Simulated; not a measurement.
# Pair distribution of amorphous silicon

Amorphous silicon at 2.23 g/cm³. The cell comes from a melt at 3500 K, run with Tersoff's potential (1989) and cooled to 500 K at 200 K/ps. After that the atoms were relaxed with PBE in the fixed cell. The density is an input, not a result. g(r) compares the number of pairs at each distance with that of a uniform spread of atoms, here smoothed by 0.09 Å.

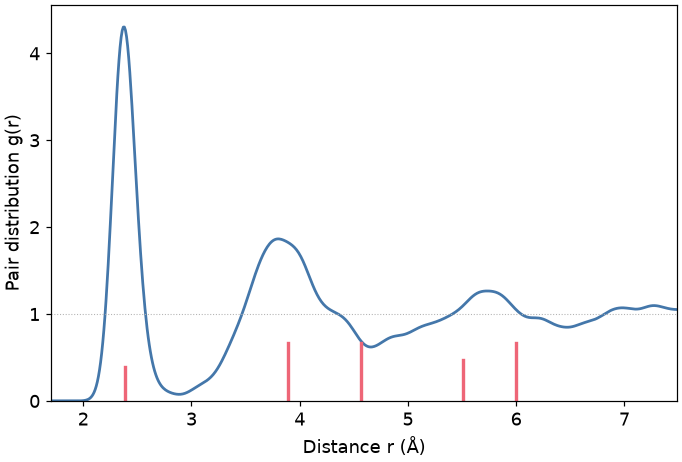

g(r) of Si–Si peaks at 2.4 Å. Counted to 2.9 Å, a Si atom has 4.1 Si neighbours on average. Bars mark the neighbour shells that the diamond structure has at this density, taller where they hold more atoms. The second peak, at 3.8 Å, stands near the second shell but is broad; the third shell, at 4.6 Å, has no peak of its own.

Unless a measurement is named, the values are calculated.

Run time: 25 min on 4 threads of Arm Neoverse V1, shared host (relaxation of atoms, PBE, Si, 164 atoms, k-mesh 1×1×1, cutoff 420 eV).
